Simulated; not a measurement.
WH$_{2}$OF$_{4}$: several calculations on one system

## 1. Relaxation

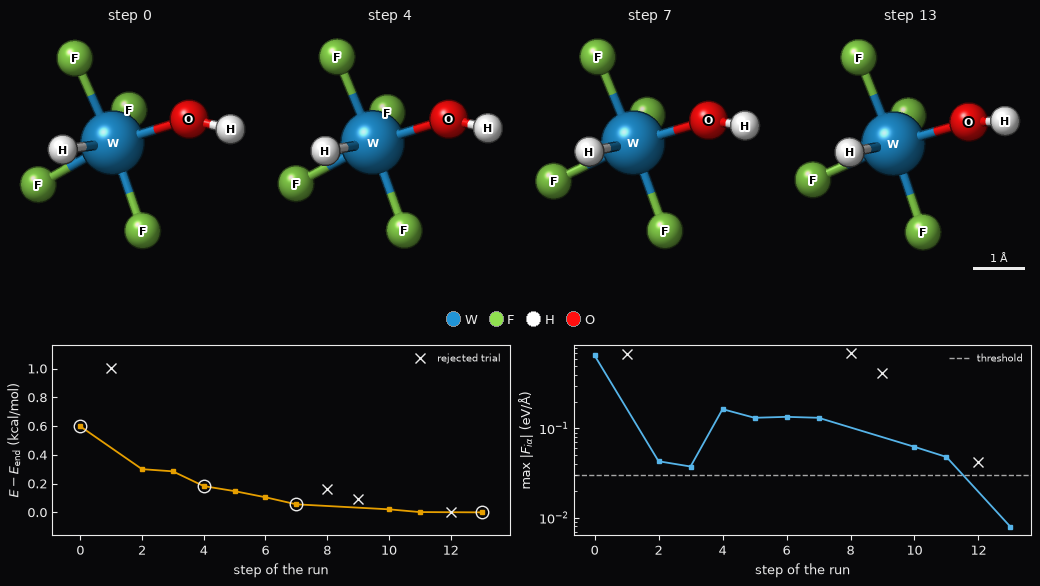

Frames of a relaxation of WH₂OF₄, marked on the history of the run. A ball-and-stick model, seen at a tilt.

The run was meant to prepare an end point of a later path (reaction) calculation, from a guessed geometry; whether the relaxed structure still is that end point isn't judged here.

Method: RHF/def2-SVP.

Input
```yaml
crystal:
  periodic: [false, false, false]
  atoms:
    - { symbol: W, position_ang: [-0.039297, 0.022405, 0.055841] }
    - { symbol: F, position_ang: [0.247004, 0.180769, 1.874023] }
    - { symbol: H, position_ang: [1.644504, -0.046955, 0.28297] }
    - { symbol: O, position_ang: [-0.140058, 1.818997, -0.143155] }
    - { symbol: H, position_ang: [-0.136222, 2.611977, -0.660818] }
    - { symbol: F, position_ang: [-1.781307, -0.409882, 0.568662] }
    - { symbol: F, position_ang: [0.203862, -1.799435, -0.097892] }
    - { symbol: F, position_ang: [0.176813, -0.010776, -1.780131] }
basis:
  gaussian: { orbitals: def2-SVP }
hamiltonian:
  xc: hf
relax:
  f_tol: 0.03
  max_steps: 50
```

Run as
```bash
dft run input.yaml --threads 2 --pin off --max-ram 3072MiB --backend cpu --events-out ev --progress --plain --runs-dir out
```

> Describe the path.

Over 9 accepted moves (13 points after the start) the energy falls by 0.60 kcal/mol. The largest force component goes from 0.66 to 0.0079 eV/Å. The line search rejected the trial steps at points 1, 8, 9, 12 of the run, counted from 0. The atom that moves furthest after the best rigid fit is H5 (0.28 Å). Largest moves by element: H 0.28 Å, F 0.24 Å, O 0.06 Å, W 0.03 Å. Among the contacts that change: W1–H3 1.700 → 1.689 Å, W1–F8 1.849 → 1.841 Å, W1–O4 1.810 → 1.803 Å, W1–F6 1.867 → 1.873 Å. Among the angles between lasting bonds that change: W1–O4–H5 153.0° → 164.4°, F6–W1–F8 112.2° → 103.3°, F2–W1–F8 163.9° → 172.3°. The run took 24 s on 2 threads of Arm Neoverse V2, with other jobs on the host, peak memory 0.24 GiB. From step 0 to 4: H5 moves most (0.11 Å), energy −0.42 kcal/mol. From step 4 to 7: H and F atoms move most (0.12 Å), energy −0.13 kcal/mol. From step 7 to 13: H5 moves most (0.09 Å), energy −0.06 kcal/mol.

Limits of the set-up: Hartree-Fock leaves out electron correlation.

## 2. Relaxation

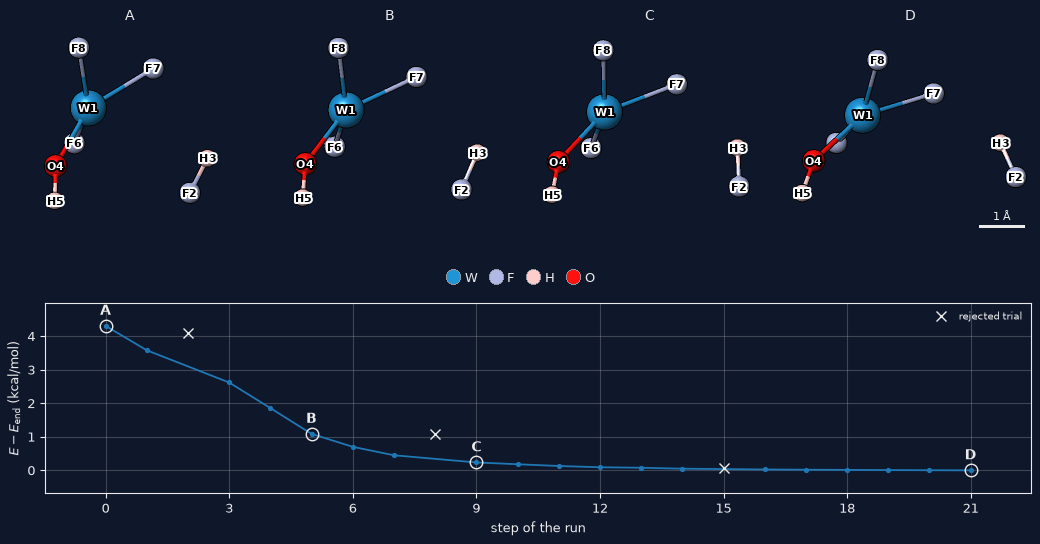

Frames of a relaxation of WH2OF4, marked on the history of the run. The picture is a ball-and-stick view, seen at a tilt.

The run was meant to prepare an end point of a later path (reaction) calculation, from a guessed geometry; whether the relaxed structure still is that end point isn't judged here.

Method: RHF/def2-SVP.

Input file:
```yaml
crystal:
  periodic: [false, false, false]
  atoms:
    - { symbol: W, position_ang: [-0.471412, 0.013571, -0.609103] }
    - { symbol: F, position_ang: [1.060856, 0.202185, 2.017597] }
    - { symbol: H, position_ang: [1.560742, -0.363134, 1.480845] }
    - { symbol: O, position_ang: [-0.48023, 1.83503, -0.632547] }
    - { symbol: H, position_ang: [-0.195392, 2.706001, -0.405412] }
    - { symbol: F, position_ang: [-1.691441, -0.1877, 0.764134] }
    - { symbol: F, position_ang: [0.304744, -1.62577, -0.158309] }
    - { symbol: F, position_ang: [0.087433, -0.213083, -2.357706] }
basis:
  gaussian: { orbitals: def2-SVP }
hamiltonian:
  xc: hf
relax:
  f_tol: 0.03
  max_steps: 50
```

Command:
```bash
dft run input.yaml --threads 2 --pin off --max-ram 3072MiB --backend cpu --events-out ev --progress --plain --runs-dir out
```

What happens along the run?

Answer. The atom that moves furthest after the best rigid fit is F2 (1.11 Å). Largest moves by element: F 1.11 Å, H 0.76 Å, O 0.51 Å, W 0.22 Å. Near-neighbour distances that change, for instance: W1–F2 3.047 → 3.772 Å, W1–H3 2.939 → 3.270 Å, F2–H3 0.926 → 0.907 Å, W1–F7 1.869 → 1.879 Å. Among the angles between lasting bonds that change: O4–W1–F7 151.9° → 156.3°, F6–W1–F8 152.7° → 156.6°. The energy falls by 4.31 kcal/mol in 18 accepted moves (21 points after the start). Largest force component: 1 eV/Å at the start, 0.03 eV/Å at the end. The line search rejected the trial steps at points 2, 8, 15 of the run, counted from 0. The forces were under the threshold at step 19 (counted from 0), but the run went on from there. From step 0 to 5: H3 moves most (0.47 Å), energy −3.22 kcal/mol. From step 5 to 9: F2 moves most (0.41 Å), energy −0.85 kcal/mol. From step 9 to 21: F2 moves most (0.46 Å), energy −0.24 kcal/mol.

```tsv
step	E − E(0), kcal/mol	largest force component, eV/Å	note
0	0.00	1.0128	
1	-0.73	1.6929	
2	-0.21	3.0096	rejected
3	-1.69	1.3162	
4	-2.45	1.2042	
5	-3.22	0.6173	
6	-3.61	0.3542	
7	-3.86	0.3355	
8	-3.23	1.5796	rejected
9	-4.07	0.1065	
10	-4.13	0.0466	
11	-4.18	0.2941	
12	-4.22	0.1448	
13	-4.23	0.1156	
14	-4.26	0.0521	
15	-4.25	0.2160	rejected
16	-4.28	0.0393	
17	-4.29	0.0708	
18	-4.30	0.0413	
19	-4.30	0.0162	
20	-4.31	0.0768	
21	-4.31	0.0299
```

Limits of the set-up: the start holds two separate molecules, 2.4 Å apart at their closest, whose relative position is a soft coordinate and is computed without a dispersion correction; Hartree-Fock leaves out electron correlation.

## 3. Path

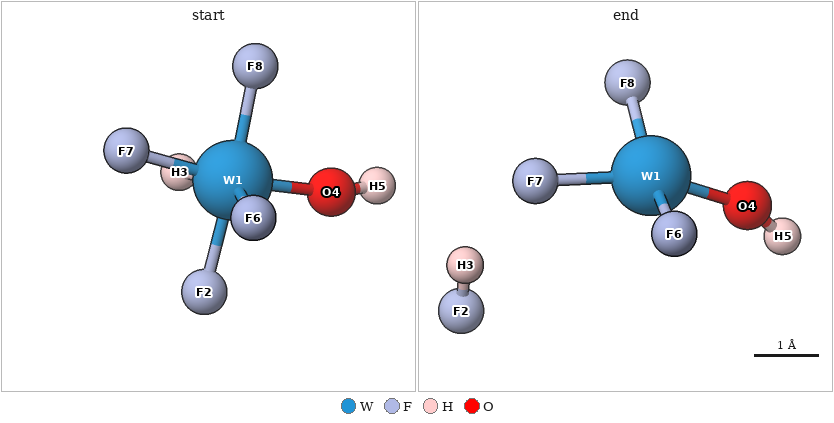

The two relaxed end points of a path for WH2OF4. Style: ball-and-stick. Shown from a free direction.

All numbers below come from RHF/def2-SVP.

Settings: 7 movable images; climbing image; force threshold 0.05 eV/Å; iteration limit 60.

Start:
```xyz
8

W    -0.0594    0.0186    0.0330
F     0.1513    0.2080    1.8590
H     1.6232    0.0536    0.1739
O    -0.1050    1.8072   -0.1931
H     0.0621    2.6940   -0.4763
F    -1.8055   -0.4921    0.4770
F     0.3344   -1.7850    0.0274
F    -0.0259   -0.1372   -1.8013
```

End:
```xyz
8

W    -0.5238    0.2704   -0.6085
F     1.9028   -0.5753    2.1527
H     1.4586   -1.1254    1.5851
O    -0.7983    2.0477   -0.8565
H    -0.6879    2.9751   -0.7163
F    -2.0060   -0.0052    0.4560
F     0.2515   -1.2605    0.1580
F     0.5784    0.0404   -2.0710
```

Question: What barrier does the band find between them, and by what path?

Answer: The highest point, image 2, lies 1.49 eV above the start and 2.13 eV above the end; the end is at −0.64 eV relative to the start. Breaking: W1–F2 (1.85 → 2.09 at the top → 3.77 Å), W1–H3 (1.69 → 1.70 at the top → 3.27 Å). Forming: F2–H3 (2.24 → 1.26 at the top → 0.91 Å). The band is converged. At the top, the vibrational analysis gives one imaginary mode (1676i cm⁻¹), as a transition state must have.

Energies of the converged images:

```
image  path (Å)  E (eV)
    0      0.00   0.000
    1      0.57   0.266
    2      1.14   1.490
    3      1.79  -0.011
    4      2.44  -0.407
    5      3.09  -0.547
    6      3.74  -0.608
    7      4.39  -0.633
    8      5.04  -0.638
```

The geometry at the top of the path:

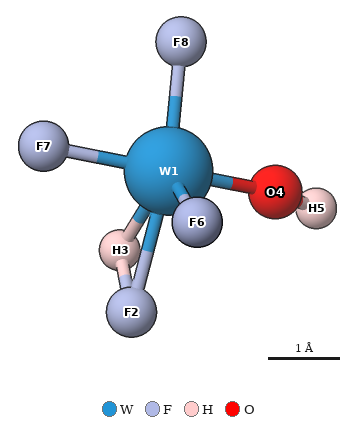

Limits of the set-up: Hartree-Fock leaves out electron correlation.

Cost: 5.6 min on 2 threads of Arm Neoverse V2, on a shared host, peak memory 0.3 GiB.
